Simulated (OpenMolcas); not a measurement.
# Multiconfigurational calculation: Cm⁴⁺ complex (part 2 of 2)

The same run, continued: Cm⁴⁺ with 6 ligands (Br; octahedron, 2.76 Å), neutralised by 6 outer point charges of +0.33 e, whose field is part of the energies. Method: state-averaged CASSCF, active space 6 electrons in the shell 5f, basis ANO-RCC-VDZP on the metal and ANO-RCC-VDZP on the ligands, DKH2 scalar Hamiltonian, spin-orbit coupling by RASSI with atomic mean-field integrals (OpenMolcas).

### The program's output (extracts), continued
```
--- RASSI ---
SPIN-FREE ENERGIES:
  (Shifted by EMIN (a.u.) =     -46817.9171359246)

 SF State       Relative EMIN(au)   Rel lowest level(eV)    D:o, cm**(-1)

     1             0.0000000000        0.0000000000              0.0000
     2             0.0000000000        0.0000000000              0.0000
     3             0.0000000005        0.0000000131              0.0001
     4             0.0075657073        0.2058733823           1660.4808
     5             0.0075657073        0.2058733823           1660.4808
     6             0.0075657073        0.2058733823           1660.4808
     7             0.0096692459        0.2631135838           2122.1542
     8             0.0902827644        2.4567191743          19814.7764
     9             0.0902827644        2.4567191743          19814.7764
    10             0.0902827644        2.4567191743          19814.7764
    11             0.0929397437        2.5290192642          20397.9160
    12             0.0929397437        2.5290192642          20397.9160
    13             0.0980416108        2.6678481400          21517.6464
    14             0.0980416108        2.6678481400          21517.6464
    15             0.0980416108        2.6678481400          21517.6464
    16             0.0985852431        2.6826411290          21636.9599
    17             0.0985852431        2.6826411290          21636.9599
    18             0.0995639342        2.7092726699          21851.7578
    19             0.0995639342        2.7092726699          21851.7578
    20             0.0995639342        2.7092726699          21851.7578
    21             0.1019345733        2.7737810457          22372.0529
    22             0.1019345733        2.7737810457          22372.0529
    23             0.1019345733        2.7737810457          22372.0529
    24             0.1054035358        2.8681763248          23133.4022
    25             0.1054313439        2.8689330202          23139.5053
    26             0.1054313439        2.8689330202          23139.5053
    27             0.1054313439        2.8689330202          23139.5053
    28             0.1055680385        2.8726526717          23169.5063
    29             0.1055680385        2.8726526717          23169.5063
    30             0.1083537677        2.9484562250          23780.9032
    31             0.1083537677        2.9484562250          23780.9032
    32             0.1083752168        2.9490398836          23785.6108
    33             0.1083752168        2.9490398836          23785.6108
    34             0.1083752168        2.9490398836          23785.6108
    35             0.1085008441        2.9524583766          23813.1828
    36             0.1115493727        3.0354130666          24482.2575
    37             0.1115493727        3.0354130666          24482.2575
    38             0.1115493727        3.0354130666          24482.2575
    39             0.1182874327        3.2187650182          25961.0907
    40             0.1182874327        3.2187650182          25961.0907
Eigenvalues of complex Hamiltonian:
   -----------------------------------
  (Shifted by EMIN (a.u.) =     -46817.9171359246)

 SO State       Relative EMIN(au)   Rel lowest level(eV)    D:o, cm**(-1)

     1            -0.0667458389        0.0000000000              0.0000
     2            -0.0550636911        0.3178874347           2563.9351
     3            -0.0550636911        0.3178874342           2563.9351
     4            -0.0550636912        0.3178874318           2563.9350
     5            -0.0411815100        0.6956408277           5610.7217
     6            -0.0411815099        0.6956408286           5610.7217
     7            -0.0392824944        0.7473156727           6027.5074
     8            -0.0392824945        0.7473156723           6027.5074
     9            -0.0392824943        0.7473156767           6027.5074
    10            -0.0274458225        1.0694079237           8625.3566
    11            -0.0274458226        1.0694079234           8625.3566
    12            -0.0274458226        1.0694079220           8625.3566
    13            -0.0268991938        1.0842824488           8745.3277
    14            -0.0268991937        1.0842824524           8745.3278
    15            -0.0268991937        1.0842824524           8745.3278
    16            -0.0262062988        1.1031370826           8897.4006
    17            -0.0179140810        1.3287798249          10717.3321
    18            -0.0179140808        1.3287798303          10717.3321
    19            -0.0179140808        1.3287798298          10717.3321
    20            -0.0149786273        1.4086575886          11361.5897
    21            -0.0148450197        1.4122932372          11390.9132
    22            -0.0148450197        1.4122932371          11390.9132
    23            -0.0148450198        1.4122932349          11390.9131
    24            -0.0141126436        1.4322222066          11551.6511
    25            -0.0141126435        1.4322222097          11551.6512
    26            -0.0075789778        1.6100123106          12985.6250
    27            -0.0075789778        1.6100123107          12985.6250
    28            -0.0075789778        1.6100123084          12985.6250
    29            -0.0072037244        1.6202234753          13067.9836
    30            -0.0072037244        1.6202234746          13067.9836
    31            -0.0072037244        1.6202234752          13067.9836
    32            -0.0065387499        1.6383183515          13213.9286
    33            -0.0065387498        1.6383183551          13213.9287
    34            -0.0036915204        1.7157954138          13838.8233
    35            -0.0036915204        1.7157954132          13838.8233
    36            -0.0036915204        1.7157954140          13838.8233
    37             0.0001037753        1.8190706705          14671.7944
    38             0.0006714921        1.8345190326          14796.3939
    39             0.0006714921        1.8345190331          14796.3939
    40             0.0006714921        1.8345190327          14796.3939
    41             0.0009776770        1.8428507475          14863.5937
Weights of the five most important spin-orbit-free states for each spin-orbit state.

 SO State  Total energy (au)           Spin-free states, spin, and weights
 -------------------------------------------------------------------------------------------------------
    1        -0.066746       1 3.0  0.0952    2 3.0  0.0952    3 3.0  0.0952    5 3.0  0.0704    6 3.0  0.0704
    2        -0.055064       2 3.0  0.1793    3 3.0  0.1792    8 2.0  0.1092   11 2.0  0.1041    6 3.0  0.0863
    3        -0.055064       1 3.0  0.1793    3 3.0  0.1792    9 2.0  0.1091    5 3.0  0.0863    4 3.0  0.0862
    4        -0.055064       1 3.0  0.1792    2 3.0  0.1792   10 2.0  0.1091   12 2.0  0.0902    6 3.0  0.0862
    5        -0.041182       1 3.0  0.2285    2 3.0  0.2103    3 3.0  0.1709    5 3.0  0.1272    6 3.0  0.0884
    6        -0.041182       3 3.0  0.2356    2 3.0  0.1962    1 3.0  0.1780    4 3.0  0.1424    6 3.0  0.0579
    7        -0.039282       2 3.0  0.2987    4 3.0  0.1633    5 3.0  0.1613    7 3.0  0.1349   10 2.0  0.0332
    8        -0.039282       1 3.0  0.2987    4 3.0  0.1631    6 3.0  0.1612    7 3.0  0.1349   12 2.0  0.0461
    9        -0.039282       3 3.0  0.2996    6 3.0  0.1633    5 3.0  0.1631    7 3.0  0.1349   11 2.0  0.0400
   10        -0.027446       3 3.0  0.2202    2 3.0  0.2192    7 3.0  0.1314    1 3.0  0.1060    4 3.0  0.1053
   11        -0.027446       3 3.0  0.2202    1 3.0  0.2192    7 3.0  0.1314    2 3.0  0.1060    4 3.0  0.1053
   12        -0.027446       1 3.0  0.2202    2 3.0  0.2202    7 3.0  0.1314    5 3.0  0.1053    6 3.0  0.1053
```

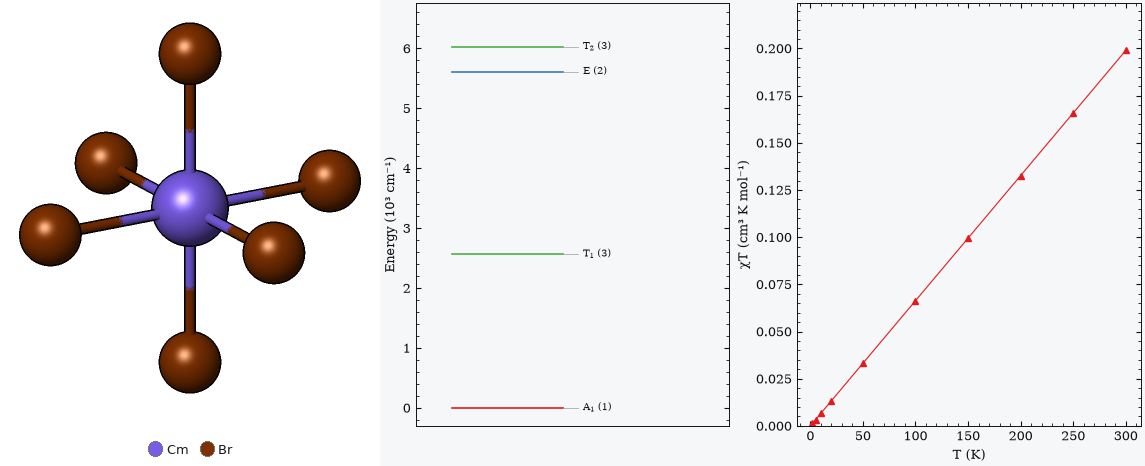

**Figure 2.** Cm⁴⁺ (5f⁶) with 6 ligands, Br⁻, at 2.76 Å (arrangement: octahedron, Oh), neutralised by outer point charges of +0.33 e, and its levels and susceptibility. Labels give the representation in O, Td, D4 or D3 as the site allows (double group for half-integer spin) where it could be assigned and, in brackets, the degeneracy; spin-free states, where drawn, share the zero of the spin-orbit levels. Powder susceptibility by Van Vleck's formula. The ground level is A₁, non-degenerate, 57 % from states of spin multiplicity 7 (of the 140 states of multiplicity 5, 88 enter the spin-orbit step). The next level lies at 2,560 cm⁻¹ (T₁). χT is close to 0 cm³ K mol⁻¹ at 2 K and 0.199 at 300 K, an effective moment of 1.26 μB. The active orbitals hold 97 to 100 % metal character (Löwdin), and the Mulliken charge of the metal is +1.66.

### Key numbers

| quantity | value |
| --- | --- |
| outcome | converged |
| energy of the lowest spin-free term | −46817.91714 hartree |
| energy of the lowest spin-orbit level | −46817.98388 hartree |
| largest spread among components of a term | 0.2 cm⁻¹ |
| wall time | 4.5 min |
| peak memory | 1 GiB |

### Remarks

Without dynamic correlation the splittings between terms come out too large, often by 20 to 50 %. Limits: high states of lower spin cut, order of 5f levels may be wrong; covalent bonds, ligand orbitals missing from the active space; distances are set from ionic radii, not optimised; spin-free states above about 39,000 cm⁻¹ are left out of the spin-orbit step.

Hardware: one thread of Arm Neoverse V2. The host was shared with other jobs.
